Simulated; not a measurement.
Run report: RbLuS$_{2}$, single-point calculation

RbLuS$_{2}$ (R-3m, 4 atoms in the cell), computed with DFT, PBE, plane waves, PAW, no spin polarisation.

The structure was built on a prototype by a generator; it need not be a known phase.

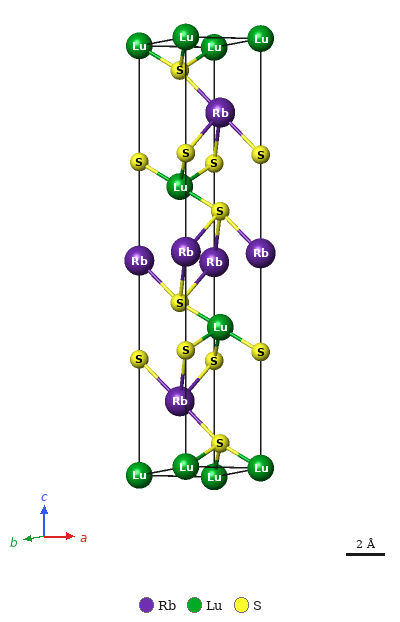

The structure as given in the input (ball-and-stick view of the cell 3 times as large as that of the calculation, set on its symmetry axes, seen at an oblique angle). Near neighbours in the crystal (not all of them lie inside the picture): Rb has 6 S at 3.32 Å; Lu has 6 S at 2.73 Å; S has 3 Lu at 2.73 Å and 3 Rb at 3.32 Å.

## Input file
```yaml
crystal:
  lattice:
    - [2.0007998875, 1.1551623554, 7.6644107428]
    - [-2.0007998875, 1.1551623554, 7.6644107428]
    - [0.0, -2.3103247056, 7.6644107436]
  atoms:
    - { symbol: Rb, position: [0.5, 0.5, 0.5] }
    - { symbol: Lu, position: [0.0, 0.0, 0.0] }
    - { symbol: S, position: [0.2703573513, 0.2703573513, 0.2703573513] }
    - { symbol: S, position: [0.7296426487, 0.7296426487, 0.7296426487] }
basis:
  ecutwfc: 420
kpoints:
  mp_grid: { grid: [9, 9, 9] }
hamiltonian:
  xc: pbe
scf:
  occupations: { method: gaussian, width: 0.02 }
  mixing: { algorithm: broyden, beta: 0.7, preconditioner: kerker }
output:
  forces: true
  eigenvalues: true
  stress: true
```

Launch command:
```bash
dft run input.yaml --threads 8 --pin off --max-ram 14336MiB --backend cpu --events-out ev --progress --plain --runs-dir out
```

## Output
```
basis.fft_grid_basis auto: the FFT boxes are laid along the combinations [[1, 0, -1], [0, 1, -1], [0, 0, 1]] of the cell's own vectors, 4.002, 4.002 and 8.005 Å long. The dense box has 27×27×54 points. Along the cell's own vectors, as sized, it would have 54×54×54, 4.00 times as many. Of the 12 symmetry operations that the crystal satisfies within crystal.symmetry.tolerance (time reversal apart; of a slab, those that keep its plane) the dense box along the cell's own vectors carries 12, and the one as laid loses 8 of those. basis.fft_grid_basis: typed keeps the cell's own vectors: state it where this run's energies or levels are differenced outside the engine with another run's, or held beside a run that keeps those vectors.
Engine: dft, aarch64-unknown-linux-gnu
Pseudopotentials: kind: paw
Pseudopotential: Rb, paw, valence charge 9, recommended cutoff 420 eV (normal), Rb.paw
Pseudopotential: Lu, paw, valence charge 25, recommended cutoff 420 eV (normal), Lu.paw
Pseudopotential: S, paw, valence charge 6, recommended cutoff 420 eV (normal), S.paw
Functional definition: PBE
  parameter kappa = 0.804
  parameter beta = 0.06672455060314922
  exchange = pbe_x(kappa = kappa, mu = beta*pi^2/3)
  correlation = pbe_c(beta = beta)
Crystal: 4 atoms, lattice volume = 106.286 Å³
Basis set: ecut = 420 eV, 2077 PW (Γ), FFT grids on a1−a3, a2−a3, a3, exchange–correlation on 54×54×108 points (8 copies of the dense FFT grid, shifted against one another)
Bands: 28, of which v1, the nominal top of the filled ones, is band 23 counted from 1 (22 counted from 0)
Symmetry: 12 space group operations
Space group: R-3m (ITA 166), of the structure as read, at distance tolerance 4.7e-5 Å
k-points: 85 of 729
Non-local potential: Rb, projectors of the file, l = 0: 3, l = 1: 2, l = 2: 2
Non-local potential: Lu, projectors of the file, l = 0: 3, l = 1: 2, l = 2: 2, l = 3: 3
Non-local potential: S, projectors of the file, l = 0: 2, l = 1: 2, l = 2: 2
PAW form: soft (Blöchl's): semilocal exchange-correlation on the pseudo side does not see the compensation charge
PAW one-centre angular grid: Rb, 110 points (default); XC on 64 Gauss nodes
PAW one-centre angular grid: Lu, 590 points (default); XC on 64 Gauss nodes
PAW one-centre angular grid: S, 110 points (default); XC on 64 Gauss nodes
Initial density: superposition of atomic densities (neutral atoms: chi_scale 0, normalization atom), corrected by the library's trained network
Initial wavefunctions: pseudopotential atomic-orbital guess
Functional: x = pbe(κ = 0.804, μ = 0.2195149727645171), c = pbe(β = 0.06672455060314922)
SCF iter   1: F=—  HF=-19811.184582 eV  |F-HF|=—  |Δ(HF+E_count)|=         —  Δρ=7.13e-4  dr2=7.50e-4  ethr=1.77e-3  ⟨swp⟩=7.7  Hψ=12012  notcnv=0
SCF iter   2: F=—  HF=-19811.184769 eV  |F-HF|=—  |Δ(HF+E_count)|=   1.87e-4  Δρ=8.10e-4  dr2=4.35e-4  ethr=1.63e-6  ⟨swp⟩=3.2  Hψ=7648  notcnv=0  defer=85  κ⁻¹=1.0e0(r=1)
SCF iter   3: F=—  HF=-19811.183879 eV  |F-HF|=—  |Δ(HF+E_count)|=   8.90e-4  Δρ=6.05e-4  dr2=3.34e-4  ethr=9.45e-7  ⟨swp⟩=3.0  Hψ=5738  notcnv=0  κ⁻¹=1.0e-1(r=2)
automatic band count: iteration 3 solves 27 bands in place of 28: the levels show a gap, and the empty bands left out lie too high to hold charge; the band table lists the bands solved (type scf.n_extra_bands for more)
SCF iter   4: F=—  HF=-19811.183852 eV  |F-HF|=—  |Δ(HF+E_count)|=   2.73e-5  Δρ=4.81e-4  dr2=1.85e-4  ethr=7.26e-7  ⟨swp⟩=1.0  Hψ=2295  notcnv=0  κ⁻¹=4.3e-3(r=3)
SCF iter   5: F=—  HF=-19811.183563 eV  |F-HF|=—  |Δ(HF+E_count)|=   2.89e-4  Δρ=9.42e-5  dr2=6.98e-6  ethr=4.02e-7  ⟨swp⟩=3.0  Hψ=4837  notcnv=0  κ⁻¹=4.0e-4(r=4)
SCF iter   6: F=—  HF=-19811.183568 eV  |F-HF|=—  |Δ(HF+E_count)|=   4.90e-6  Δρ=9.66e-5  dr2=6.86e-6  ethr=1.52e-8  ⟨swp⟩=2.0  Hψ=3984  notcnv=0  κ⁻¹=4.0e-5(r=5)
SCF iter   7: F=—  HF=-19811.183559 eV  |F-HF|=—  |Δ(HF+E_count)|=   9.49e-6  Δρ=1.13e-5  dr2=7.44e-8  ethr=2.17e-10  ⟨swp⟩=6.8  Hψ=16659  notcnv=0  κ⁻¹=8.5e-6(r=6)
SCF iter   8: F=—  HF=-19811.183559 eV  |F-HF|=—  |Δ(HF+E_count)|=   2.10e-7  Δρ=2.07e-5  dr2=2.95e-7  ethr=1.62e-10  ⟨swp⟩=6.8  Hψ=12433  notcnv=0  κ⁻¹=1.3e-6(r=7)
SCF iter   9: F=—  HF=-19811.183559 eV  |F-HF|=—  |Δ(HF+E_count)|=   2.31e-7  Δρ=6.83e-6  dr2=3.57e-8  ethr=1.62e-10  ⟨swp⟩=3.9  Hψ=12018  notcnv=0  κ⁻¹=7.3e-8(r=8)
SCF iter  10: F=-19811.183558 eV  HF=-19811.183558 eV  |F-HF|=6.28e-8  |Δ(HF+E_count)|=   3.69e-8  Δρ=4.35e-6  dr2=1.33e-8  ethr=7.76e-11  ⟨swp⟩=6.0  Hψ=10965  notcnv=0
SCF 1 converged in 10 iterations: F = -19811.183558 eV  dr2 = 1.33e-8
  greatest PAW one-centre occupation: 0.998 electrons in one spin orbital (limit 2), on the Lu atom at site 1 (counted from 0), in its partial waves of l = 0
```

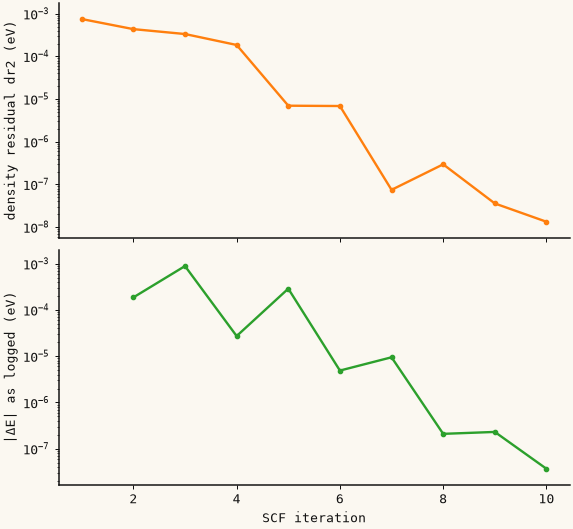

Convergence of the self-consistent field: density residual dr2 and size of the energy change against the SCF iteration. The residual comes down, with one marked jump up, by a factor of about 4, at step 8.

```
SCF converged after 10 iterations
Stability not checked: this state was not tested for a lower state beside it, because the mixer in use, unlike msr1, does not test its closes by its own steps (another_mixer; see scf.mixing.algorithm and scf.lower_state_search)
Free energy (F): -19811.183558 eV
Harris-Foulkes:  -19811.183558 eV  (|F-HF|=6.28e-8)
Internal energy: -19811.183558 eV  (E = F + TS)
E sigma→0 (E₀):  -19811.183558 eV
Fermi energy:    8.141534 eV
--- Per-component energies (eV) ---
  E_band       = -173.157719
  E_kinetic    = 825.986578
  E_local      = -9874.044620  (includes V_loc(G=0)·N_el)
  E_nonlocal   = 805.592450
  E_hartree    = 4167.493833
  E_xc         = -545.535286
  E_vxc        = -573.379821  (∫ρ·V_xc dr)
  E_paw        = -11192.014429  (= ΣΔE_a)
  E_vpaw       = 307.687142  (= ΣTr[D̂ρ^β])
  E_aug_tail   = 0.000033  (compensation charges beyond the density's cutoff)
  E_ewald      = -3998.662118
  E_smearing   = -0.000000  (= −TS)
  E_closure    = 0.000000  (closes the sum)
  Σ components = -19811.183558   (vs F -19811.183558, Δ=0.00e0)
--- Forces (eV/Å), atoms counted from 1 ---
  atom   1  Rb    -0.00000000     0.00000000    -0.00000000
  atom   2  Lu    -0.00000000    -0.00000000     0.00000000
  atom   3  S     -0.00000000    -0.00000000    -0.00448273
  atom   4  S     -0.00000000     0.00000000     0.00448273
  max |Σ_I F_I| component: 4.63e-18 eV/Å
--- Stress (GPa, compression-positive) ---
        0.000197       0.000000       0.000000
        0.000000       0.000197       0.000000
        0.000000       0.000000       0.002897
  P = ⅓ Tr σ = 0.0011 GPa (0.011 kbar)
--- Band table (eV; the first three rows and the last of 85) ---
  k-point 0: bands = ["-48.0604", "-19.1197", "-18.7948", "-18.6861", "-18.6861", "-4.6888", "-4.2971", "-3.0213", "-3.0213", "-2.6115", "3.1766", "3.1766", "3.1971", "3.2108", "3.2276", "3.2276", "3.2602", "3.7988", "5.2889", "5.2889", "6.6964", "6.9616", "6.9616", "10.1108", "10.6482", "10.7140", "10.7140"]
  k-point 1: bands = ["-48.0601", "-19.1131", "-18.7921", "-18.6994", "-18.6890", "-4.6228", "-4.2579", "-3.0832", "-3.0386", "-2.6558", "3.1750", "3.1803", "3.1997", "3.2122", "3.2192", "3.2272", "3.2544", "3.9464", "5.1456", "5.3315", "6.3976", "6.7117", "6.8047", "10.4167", "10.5364", "10.9797", "11.1448"]
  k-point 2: bands = ["-48.0594", "-19.0963", "-18.7853", "-18.7325", "-18.6963", "-4.4490", "-4.1766", "-3.2111", "-3.0819", "-2.7619", "3.1740", "3.1891", "3.1993", "3.2117", "3.2189", "3.2265", "3.2415", "4.2347", "4.8664", "5.4302", "5.4946", "6.4791", "6.6206", "10.1926", "11.0510", "11.5617", "11.8173"]
  k-point 84: bands = ["-48.0601", "-19.1139", "-18.7912", "-18.6994", "-18.6890", "-4.8369", "-3.8676", "-3.0537", "-3.0386", "-2.8913", "3.1743", "3.1799", "3.1854", "3.2121", "3.2217", "3.2271", "3.2544", "4.2822", "4.9871", "5.3590", "6.2652", "6.4604", "6.7475", "10.3931", "11.0129", "11.0303", "11.4103"]
```

## Key numbers

- outcome: converged
- space group (tolerance 0.01 Å): R-3m (166)
- electrons treated: 46
- free energy: −19811.1836 eV
- Fermi energy: 8.142 eV
- gap on the k-point mesh: 2.36 eV
- pressure: 0.00 GPa
- largest force (length of the vector): 0.004 eV/Å
- hardware: 8 threads of Arm Neoverse N1, 24 GiB of memory available, shared host
- wall time: 5.7 s (CPU time 39 s)
- peak memory: 0.61 GiB

## Notes

Settings chosen away from the usual ones: scf.mixing.algorithm set to broyden; scf.mixing.beta set to 0.7; scf.mixing.preconditioner set to kerker.
